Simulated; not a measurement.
Molecular dynamics of GaNH$_{6}$O (part 1 of 3)

The run: molecular dynamics of GaNH$_{6}$O. Method and program: RKS PBE/def2-SVP.

It belongs to a series of runs on one base structure; here: dynamics from the highest image of the converged band. Figures and captions count atoms from 1; the log counts them from 0 in places.

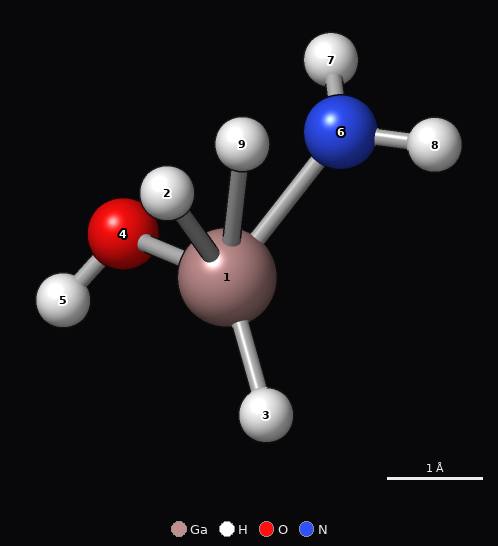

**Figure 1.** The structure as given in the input (ball-and-stick view, seen at a tilt; atoms are numbered from 1 in the order of the input). Sticks mark near contacts. Bond lengths as drawn: Ga–H 1.57 to 1.91 Å, Ga–N 1.97 Å, Ga–O 1.81 Å, H–N 1.03 Å and H–O 0.97 Å.

The input:
```yaml
crystal:
  periodic: [false, false, false]
  atoms:
    - { symbol: Ga, position_ang: [-0.079373, 0.324124, -0.003636] }
    - { symbol: H, position_ang: [-0.064048, -0.036058, 1.868903] }
    - { symbol: H, position_ang: [1.272025, -0.199197, -0.610124] }
    - { symbol: O, position_ang: [-1.746221, -0.06268, -0.606561] }
    - { symbol: H, position_ang: [-1.787282, -0.916003, -1.073888] }
    - { symbol: "N", position_ang: [-0.216834, 2.079314, 0.881342] }
    - { symbol: H, position_ang: [-1.133868, 2.538833, 0.81196] }
    - { symbol: H, position_ang: [0.526408, 2.781992, 0.788493] }
    - { symbol: H, position_ang: [-0.126411, 0.956078, 1.786712] }
basis:
  gaussian: { orbitals: def2-SVP }
hamiltonian:
  xc: pbe
md:
  timestep: 0.5
  n_steps: 200
  ensemble: nve
  temperature: 100.0
  initial_velocities: maxwell_boltzmann
  seed: 7785
```

Machine: 2 threads of Arm Neoverse V2, 24 GiB of memory available, shared host.

Launch command:
```bash
dft run input.yaml --threads 2 --pin off --max-ram 3072MiB --backend cpu --events-out ev --progress --plain --runs-dir out
```

Log:
```
Engine: dft, aarch64-unknown-linux-gnu
Functional definition: PBE
  parameter kappa = 0.804
  parameter beta = 0.06672455060314922
  exchange = pbe_x(kappa = kappa, mu = beta*pi^2/3)
  correlation = pbe_c(beta = beta)
1018 factors; their error is unknown
mean field evaluation 1: about -55976.9519 eV, gradient 8.7e1 eV
mean field evaluation 2: about -55871.2267 eV, gradient 2.1e2 eV
mean field evaluation 4: about -55989.2842 eV, gradient 2.8e1 eV
mean field evaluation 8: about -55990.7213 eV, gradient 1.4e-1 eV
mean field evaluation 16: about -55990.6815 eV, gradient 2.2e-4 eV
mean field -55990.68150755 eV, -2057.6195935555 hartree, gradient 1.0e-5 eV, S^2 0.000000; 0 other end points of the search recorded, 0 dependent functions left out
the calculation of the forces begins
reference -55990.68154713 eV, -2057.6195950099 hartree; 26, 26 occupied and 64, 64 virtual orbitals, 1018 factors
md step     0: t =     0.00 fs  T =   100.0 K  F+E_penalty+E_count = -55990.68150755 eV  E_kin = 0.090482 eV  conserved = -55990.59102555 eV  (27 SCF iters)
these checks for a lower state are left out or cut short: starts, cluster_reference, orbital_swaps, neighbouring_geometries, increment
1018 factors; their error is unknown
mean field -55990.68060527 eV, -2057.6195603974 hartree, gradient 1.1e-5 eV, S^2 0.000000; 0 other end points of the search recorded, 0 dependent functions left out
the calculation of the forces begins
reference -55990.68064489 eV, -2057.6195618532 hartree; 26, 26 occupied and 64, 64 virtual orbitals, 1018 factors
md step     1: t =     0.50 fs  T =    99.0 K  F+E_penalty+E_count = -55990.68060527 eV  E_kin = 0.089589 eV  conserved = -55990.59101667 eV  (30 SCF iters)
[... from here on the SCF iterations and repeated set-up lines of each step are left out, up to the last step ...]
md step     2: t =     1.00 fs  T =    96.4 K  F+E_penalty+E_count = -55990.67824859 eV  E_kin = 0.087260 eV  conserved = -55990.59098840 eV  (30 SCF iters)
md step     3: t =     1.50 fs  T =    92.8 K  F+E_penalty+E_count = -55990.67488946 eV  E_kin = 0.083940 eV  conserved = -55990.59094993 eV  (29 SCF iters)
md step     4: t =     2.00 fs  T =    88.7 K  F+E_penalty+E_count = -55990.67113853 eV  E_kin = 0.080226 eV  conserved = -55990.59091298 eV  (31 SCF iters)
md step     5: t =     2.50 fs  T =    84.8 K  F+E_penalty+E_count = -55990.66758146 eV  E_kin = 0.076694 eV  conserved = -55990.59088738 eV  (30 SCF iters)
md step     6: t =     3.00 fs  T =    81.5 K  F+E_penalty+E_count = -55990.66462139 eV  E_kin = 0.073743 eV  conserved = -55990.59087870 eV  (30 SCF iters)
md step     7: t =     3.50 fs  T =    79.0 K  F+E_penalty+E_count = -55990.66239404 eV  E_kin = 0.071508 eV  conserved = -55990.59088606 eV  (30 SCF iters)
md step     8: t =     4.00 fs  T =    77.2 K  F+E_penalty+E_count = -55990.66078040 eV  E_kin = 0.069877 eV  conserved = -55990.59090310 eV  (30 SCF iters)
md step     9: t =     4.50 fs  T =    75.8 K  F+E_penalty+E_count = -55990.65950815 eV  E_kin = 0.068588 eV  conserved = -55990.59092004 eV  (31 SCF iters)
md step    10: t =     5.00 fs  T =    74.5 K  F+E_penalty+E_count = -55990.65830588 eV  E_kin = 0.067379 eV  conserved = -55990.59092718 eV  (30 SCF iters)
md step    11: t =     5.50 fs  T =    73.1 K  F+E_penalty+E_count = -55990.65705337 eV  E_kin = 0.066134 eV  conserved = -55990.59091975 eV  (30 SCF iters)
md step    12: t =     6.00 fs  T =    71.8 K  F+E_penalty+E_count = -55990.65586154 eV  E_kin = 0.064962 eV  conserved = -55990.59089943 eV  (28 SCF iters)
md step    13: t =     6.50 fs  T =    70.9 K  F+E_penalty+E_count = -55990.65504296 eV  E_kin = 0.064167 eV  conserved = -55990.59087546 eV  (30 SCF iters)
md step    14: t =     7.00 fs  T =    70.9 K  F+E_penalty+E_count = -55990.65497113 eV  E_kin = 0.064111 eV  conserved = -55990.59086053 eV  (30 SCF iters)
md step    15: t =     7.50 fs  T =    71.9 K  F+E_penalty+E_count = -55990.65588811 eV  E_kin = 0.065024 eV  conserved = -55990.59086443 eV  (31 SCF iters)
md step    16: t =     8.00 fs  T =    73.9 K  F+E_penalty+E_count = -55990.65775559 eV  E_kin = 0.066867 eV  conserved = -55990.59088870 eV  (30 SCF iters)
md step    17: t =     8.50 fs  T =    76.6 K  F+E_penalty+E_count = -55990.66023334 eV  E_kin = 0.069309 eV  conserved = -55990.59092453 eV  (30 SCF iters)
md step    18: t =     9.00 fs  T =    79.4 K  F+E_penalty+E_count = -55990.66281313 eV  E_kin = 0.071857 eV  conserved = -55990.59095662 eV  (27 SCF iters)
md step    19: t =     9.50 fs  T =    81.9 K  F+E_penalty+E_count = -55990.66505558 eV  E_kin = 0.074086 eV  conserved = -55990.59096914 eV  (29 SCF iters)
md step    20: t =    10.00 fs  T =    83.9 K  F+E_penalty+E_count = -55990.66682922 eV  E_kin = 0.075876 eV  conserved = -55990.59095311 eV  (29 SCF iters)
md step    21: t =    10.50 fs  T =    85.7 K  F+E_penalty+E_count = -55990.66844384 eV  E_kin = 0.077533 eV  conserved = -55990.59091041 eV  (29 SCF iters)
md step    22: t =    11.00 fs  T =    88.2 K  F+E_penalty+E_count = -55990.67061555 eV  E_kin = 0.079762 eV  conserved = -55990.59085352 eV  (29 SCF iters)
md step    23: t =    11.50 fs  T =    92.2 K  F+E_penalty+E_count = -55990.67426752 eV  E_kin = 0.083466 eV  conserved = -55990.59080174 eV  (29 SCF iters)
md step    24: t =    12.00 fs  T =    98.9 K  F+E_penalty+E_count = -55990.68023153 eV  E_kin = 0.089458 eV  conserved = -55990.59077332 eV  (28 SCF iters)
md step    25: t =    12.50 fs  T =   108.5 K  F+E_penalty+E_count = -55990.68896284 eV  E_kin = 0.098184 eV  conserved = -55990.59077904 eV  (28 SCF iters)
md step    26: t =    13.00 fs  T =   121.1 K  F+E_penalty+E_count = -55990.70037780 eV  E_kin = 0.109561 eV  conserved = -55990.59081668 eV  (28 SCF iters)
md step    27: t =    13.50 fs  T =   136.0 K  F+E_penalty+E_count = -55990.71388889 eV  E_kin = 0.123017 eV  conserved = -55990.59087195 eV  (28 SCF iters)
md step    28: t =    14.00 fs  T =   152.2 K  F+E_penalty+E_count = -55990.72863049 eV  E_kin = 0.137707 eV  conserved = -55990.59092331 eV  (29 SCF iters)
md step    29: t =    14.50 fs  T =   168.9 K  F+E_penalty+E_count = -55990.74379566 eV  E_kin = 0.152845 eV  conserved = -55990.59095050 eV  (29 SCF iters)
md step    30: t =    15.00 fs  T =   185.7 K  F+E_penalty+E_count = -55990.75895511 eV  E_kin = 0.168013 eV  conserved = -55990.59094175 eV  (28 SCF iters)
md step    31: t =    15.50 fs  T =   202.6 K  F+E_penalty+E_count = -55990.77423842 eV  E_kin = 0.183339 eV  conserved = -55990.59089943 eV  (28 SCF iters)
md step    32: t =    16.00 fs  T =   220.4 K  F+E_penalty+E_count = -55990.79030081 eV  E_kin = 0.199462 eV  conserved = -55990.59083908 eV  (28 SCF iters)
md step    33: t =    16.50 fs  T =   240.2 K  F+E_penalty+E_count = -55990.80808060 eV  E_kin = 0.217295 eV  conserved = -55990.59078526 eV  (27 SCF iters)
md step    34: t =    17.00 fs  T =   262.7 K  F+E_penalty+E_count = -55990.82842204 eV  E_kin = 0.237660 eV  conserved = -55990.59076207 eV  (27 SCF iters)
md step    35: t =    17.50 fs  T =   288.4 K  F+E_penalty+E_count = -55990.85169975 eV  E_kin = 0.260914 eV  conserved = -55990.59078591 eV  (28 SCF iters)
md step    36: t =    18.00 fs  T =   316.9 K  F+E_penalty+E_count = -55990.87757799 eV  E_kin = 0.286721 eV  conserved = -55990.59085734 eV  (28 SCF iters)
md step    37: t =    18.50 fs  T =   347.1 K  F+E_penalty+E_count = -55990.90501143 eV  E_kin = 0.314052 eV  conserved = -55990.59095948 eV  (30 SCF iters)
md step    38: t =    19.00 fs  T =   377.4 K  F+E_penalty+E_count = -55990.93251754 eV  E_kin = 0.341457 eV  conserved = -55990.59106042 eV  (27 SCF iters)
md step    39: t =    19.50 fs  T =   406.2 K  F+E_penalty+E_count = -55990.95867790 eV  E_kin = 0.367556 eV  conserved = -55990.59112160 eV  (29 SCF iters)
md step    40: t =    20.00 fs  T =   432.8 K  F+E_penalty+E_count = -55990.98273057 eV  E_kin = 0.391619 eV  conserved = -55990.59111204 eV  (29 SCF iters)
md step    41: t =    20.50 fs  T =   457.5 K  F+E_penalty+E_count = -55991.00500994 eV  E_kin = 0.413979 eV  conserved = -55990.59103051 eV  (30 SCF iters)
md step    42: t =    21.00 fs  T =   481.9 K  F+E_penalty+E_count = -55991.02691550 eV  E_kin = 0.435996 eV  conserved = -55990.59091952 eV  (28 SCF iters)
md step    43: t =    21.50 fs  T =   507.7 K  F+E_penalty+E_count = -55991.05022899 eV  E_kin = 0.459378 eV  conserved = -55990.59085060 eV  (28 SCF iters)
md step    44: t =    22.00 fs  T =   536.2 K  F+E_penalty+E_count = -55991.07602510 eV  E_kin = 0.485147 eV  conserved = -55990.59087859 eV  (29 SCF iters)
md step    45: t =    22.50 fs  T =   566.8 K  F+E_penalty+E_count = -55991.10386217 eV  E_kin = 0.512865 eV  conserved = -55990.59099763 eV  (29 SCF iters)
md step    46: t =    23.00 fs  T =   597.6 K  F+E_penalty+E_count = -55991.13188546 eV  E_kin = 0.540742 eV  conserved = -55990.59114318 eV  (29 SCF iters)
md step    47: t =    23.50 fs  T =   626.2 K  F+E_penalty+E_count = -55991.15781008 eV  E_kin = 0.566572 eV  conserved = -55990.59123837 eV  (30 SCF iters)
md step    48: t =    24.00 fs  T =   650.8 K  F+E_penalty+E_count = -55991.18009857 eV  E_kin = 0.588856 eV  conserved = -55990.59124258 eV  (30 SCF iters)
md step    49: t =    24.50 fs  T =   671.3 K  F+E_penalty+E_count = -55991.19861115 eV  E_kin = 0.607446 eV  conserved = -55990.59116530 eV  (30 SCF iters)
md step    50: t =    25.00 fs  T =   689.0 K  F+E_penalty+E_count = -55991.21448627 eV  E_kin = 0.623435 eV  conserved = -55990.59105093 eV  (29 SCF iters)
md step    51: t =    25.50 fs  T =   705.7 K  F+E_penalty+E_count = -55991.22946210 eV  E_kin = 0.638508 eV  conserved = -55990.59095421 eV  (29 SCF iters)
md step    52: t =    26.00 fs  T =   722.9 K  F+E_penalty+E_count = -55991.24501687 eV  E_kin = 0.654097 eV  conserved = -55990.59091995 eV  (28 SCF iters)
md step    53: t =    26.50 fs  T =   741.3 K  F+E_penalty+E_count = -55991.26166590 eV  E_kin = 0.670698 eV  conserved = -55990.59096766 eV  (29 SCF iters)
md step    54: t =    27.00 fs  T =   759.9 K  F+E_penalty+E_count = -55991.27866844 eV  E_kin = 0.687588 eV  conserved = -55990.59108018 eV  (29 SCF iters)
md step    55: t =    27.50 fs  T =   777.1 K  F+E_penalty+E_count = -55991.29430725 eV  E_kin = 0.703102 eV  conserved = -55990.59120482 eV  (29 SCF iters)
md step    56: t =    28.00 fs  T =   790.7 K  F+E_penalty+E_count = -55991.30672320 eV  E_kin = 0.715453 eV  conserved = -55990.59127050 eV  (28 SCF iters)
md step    57: t =    28.50 fs  T =   799.9 K  F+E_penalty+E_count = -55991.31499895 eV  E_kin = 0.723771 eV  conserved = -55990.59122842 eV  (27 SCF iters)
md step    58: t =    29.00 fs  T =   805.4 K  F+E_penalty+E_count = -55991.31985871 eV  E_kin = 0.728762 eV  conserved = -55990.59109680 eV  (29 SCF iters)
md step    59: t =    29.50 fs  T =   809.4 K  F+E_penalty+E_count = -55991.32334452 eV  E_kin = 0.732379 eV  conserved = -55990.59096552 eV  (28 SCF iters)
md step    60: t =    30.00 fs  T =   814.0 K  F+E_penalty+E_count = -55991.32745532 eV  E_kin = 0.736524 eV  conserved = -55990.59093115 eV  (30 SCF iters)
md step    61: t =    30.50 fs  T =   819.7 K  F+E_penalty+E_count = -55991.33270984 eV  E_kin = 0.741696 eV  conserved = -55990.59101429 eV  (30 SCF iters)
md step    62: t =    31.00 fs  T =   825.2 K  F+E_penalty+E_count = -55991.33784304 eV  E_kin = 0.746700 eV  conserved = -55990.59114313 eV  (29 SCF iters)
md step    63: t =    31.50 fs  T =   828.5 K  F+E_penalty+E_count = -55991.34086905 eV  E_kin = 0.749648 eV  conserved = -55990.59122102 eV  (29 SCF iters)
md step    64: t =    32.00 fs  T =   828.2 K  F+E_penalty+E_count = -55991.34053169 eV  E_kin = 0.749328 eV  conserved = -55990.59120370 eV  (29 SCF iters)
md step    65: t =    32.50 fs  T =   824.4 K  F+E_penalty+E_count = -55991.33701984 eV  E_kin = 0.745906 eV  conserved = -55990.59111385 eV  (29 SCF iters)
md step    66: t =    33.00 fs  T =   818.6 K  F+E_penalty+E_count = -55991.33166295 eV  E_kin = 0.740654 eV  conserved = -55990.59100936 eV  (29 SCF iters)
md step    67: t =    33.50 fs  T =   812.4 K  F+E_penalty+E_count = -55991.32605365 eV  E_kin = 0.735109 eV  conserved = -55990.59094446 eV  (29 SCF iters)
md step    68: t =    34.00 fs  T =   807.1 K  F+E_penalty+E_count = -55991.32119411 eV  E_kin = 0.730247 eV  conserved = -55990.59094730 eV  (29 SCF iters)
md step    69: t =    34.50 fs  T =   802.4 K  F+E_penalty+E_count = -55991.31703879 eV  E_kin = 0.726025 eV  conserved = -55990.59101382 eV  (28 SCF iters)
md step    70: t =    35.00 fs  T =   797.3 K  F+E_penalty+E_count = -55991.31256068 eV  E_kin = 0.721452 eV  conserved = -55990.59110856 eV  (29 SCF iters)
md step    71: t =    35.50 fs  T =   790.4 K  F+E_penalty+E_count = -55991.30632117 eV  E_kin = 0.715147 eV  conserved = -55990.59117420 eV  (29 SCF iters)
md step    72: t =    36.00 fs  T =   780.5 K  F+E_penalty+E_count = -55991.29737234 eV  E_kin = 0.706217 eV  conserved = -55990.59115533 eV  (29 SCF iters)
md step    73: t =    36.50 fs  T =   768.2 K  F+E_penalty+E_count = -55991.28608874 eV  E_kin = 0.695050 eV  conserved = -55990.59103903 eV  (29 SCF iters)
md step    74: t =    37.00 fs  T =   755.3 K  F+E_penalty+E_count = -55991.27431316 eV  E_kin = 0.683428 eV  conserved = -55990.59088473 eV  (29 SCF iters)
md step    75: t =    37.50 fs  T =   744.5 K  F+E_penalty+E_count = -55991.26440972 eV  E_kin = 0.673609 eV  conserved = -55990.59080024 eV  (29 SCF iters)
md step    76: t =    38.00 fs  T =   736.9 K  F+E_penalty+E_count = -55991.25765103 eV  E_kin = 0.666798 eV  conserved = -55990.59085333 eV  (26 SCF iters)
md step    77: t =    38.50 fs  T =   731.9 K  F+E_penalty+E_count = -55991.25322169 eV  E_kin = 0.662217 eV  conserved = -55990.59100515 eV  (29 SCF iters)
md step    78: t =    39.00 fs  T =   726.8 K  F+E_penalty+E_count = -55991.24880227 eV  E_kin = 0.657661 eV  conserved = -55990.59114101 eV  (28 SCF iters)
md step    79: t =    39.50 fs  T =   719.6 K  F+E_penalty+E_count = -55991.24228584 eV  E_kin = 0.651120 eV  conserved = -55990.59116632 eV  (29 SCF iters)
md step    80: t =    40.00 fs  T =   709.7 K  F+E_penalty+E_count = -55991.23322008 eV  E_kin = 0.642149 eV  conserved = -55990.59107109 eV  (29 SCF iters)
md step    81: t =    40.50 fs  T =   698.6 K  F+E_penalty+E_count = -55991.22301128 eV  E_kin = 0.632095 eV  conserved = -55990.59091626 eV  (29 SCF iters)
md step    82: t =    41.00 fs  T =   688.8 K  F+E_penalty+E_count = -55991.21402187 eV  E_kin = 0.623237 eV  conserved = -55990.59078448 eV  (29 SCF iters)
md step    83: t =    41.50 fs  T =   682.5 K  F+E_penalty+E_count = -55991.20828841 eV  E_kin = 0.617551 eV  conserved = -55990.59073790 eV  (28 SCF iters)
md step    84: t =    42.00 fs  T =   680.5 K  F+E_penalty+E_count = -55991.20653174 eV  E_kin = 0.615735 eV  conserved = -55990.59079723 eV  (30 SCF iters)
md step    85: t =    42.50 fs  T =   681.8 K  F+E_penalty+E_count = -55991.20782088 eV  E_kin = 0.616884 eV  conserved = -55990.59093716 eV  (29 SCF iters)
md step    86: t =    43.00 fs  T =   684.0 K  F+E_penalty+E_count = -55991.20998436 eV  E_kin = 0.618893 eV  conserved = -55990.59109163 eV  (29 SCF iters)
md step    87: t =    43.50 fs  T =   684.6 K  F+E_penalty+E_count = -55991.21065844 eV  E_kin = 0.619482 eV  conserved = -55990.59117629 eV  (30 SCF iters)
md step    88: t =    44.00 fs  T =   682.4 K  F+E_penalty+E_count = -55991.20859420 eV  E_kin = 0.617463 eV  conserved = -55990.59113150 eV  (29 SCF iters)
md step    89: t =    44.50 fs  T =   678.1 K  F+E_penalty+E_count = -55991.20453870 eV  E_kin = 0.613567 eV  conserved = -55990.59097179 eV  (29 SCF iters)
md step    90: t =    45.00 fs  T =   674.3 K  F+E_penalty+E_count = -55991.20095447 eV  E_kin = 0.610154 eV  conserved = -55990.59080037 eV  (29 SCF iters)
md step    91: t =    45.50 fs  T =   673.8 K  F+E_penalty+E_count = -55991.20044597 eV  E_kin = 0.609705 eV  conserved = -55990.59074136 eV  (30 SCF iters)
md step    92: t =    46.00 fs  T =   677.6 K  F+E_penalty+E_count = -55991.20390371 eV  E_kin = 0.613066 eV  conserved = -55990.59083782 eV  (29 SCF iters)
md step    93: t =    46.50 fs  T =   683.9 K  F+E_penalty+E_count = -55991.20986337 eV  E_kin = 0.618848 eV  conserved = -55990.59101545 eV  (29 SCF iters)
md step    94: t =    47.00 fs  T =   690.1 K  F+E_penalty+E_count = -55991.21560286 eV  E_kin = 0.624450 eV  conserved = -55990.59115275 eV  (26 SCF iters)
md step    95: t =    47.50 fs  T =   693.8 K  F+E_penalty+E_count = -55991.21897288 eV  E_kin = 0.627797 eV  conserved = -55990.59117570 eV  (29 SCF iters)
md step    96: t =    48.00 fs  T =   694.6 K  F+E_penalty+E_count = -55991.21955466 eV  E_kin = 0.628462 eV  conserved = -55990.59109283 eV  (29 SCF iters)
md step    97: t =    48.50 fs  T =   693.6 K  F+E_penalty+E_count = -55991.21858338 eV  E_kin = 0.627618 eV  conserved = -55990.59096553 eV  (30 SCF iters)
md step    98: t =    49.00 fs  T =   693.1 K  F+E_penalty+E_count = -55991.21802128 eV  E_kin = 0.627157 eV  conserved = -55990.59086413 eV  (29 SCF iters)
md step    99: t =    49.50 fs  T =   694.7 K  F+E_penalty+E_count = -55991.21945299 eV  E_kin = 0.628616 eV  conserved = -55990.59083699 eV  (29 SCF iters)
md step   100: t =    50.00 fs  T =   698.9 K  F+E_penalty+E_count = -55991.22330930 eV  E_kin = 0.632413 eV  conserved = -55990.59089631 eV  (30 SCF iters)
md step   101: t =    50.50 fs  T =   704.7 K  F+E_penalty+E_count = -55991.22867525 eV  E_kin = 0.637662 eV  conserved = -55990.59101328 eV  (30 SCF iters)
md step   102: t =    51.00 fs  T =   710.2 K  F+E_penalty+E_count = -55991.23375571 eV  E_kin = 0.642631 eV  conserved = -55990.59112518 eV  (30 SCF iters)
md step   103: t =    51.50 fs  T =   713.6 K  F+E_penalty+E_count = -55991.23686395 eV  E_kin = 0.645703 eV  conserved = -55990.59116144 eV  (30 SCF iters)
md step   104: t =    52.00 fs  T =   714.4 K  F+E_penalty+E_count = -55991.23749416 eV  E_kin = 0.646404 eV  conserved = -55990.59108997 eV  (30 SCF iters)
```

Cost: the PBE/def2-SVP dynamics run behind this (9 atoms in its input) took 4 min (wall time) on 2 threads of Arm Neoverse V2. The machine was shared, so the time is rough. The program was a development build.
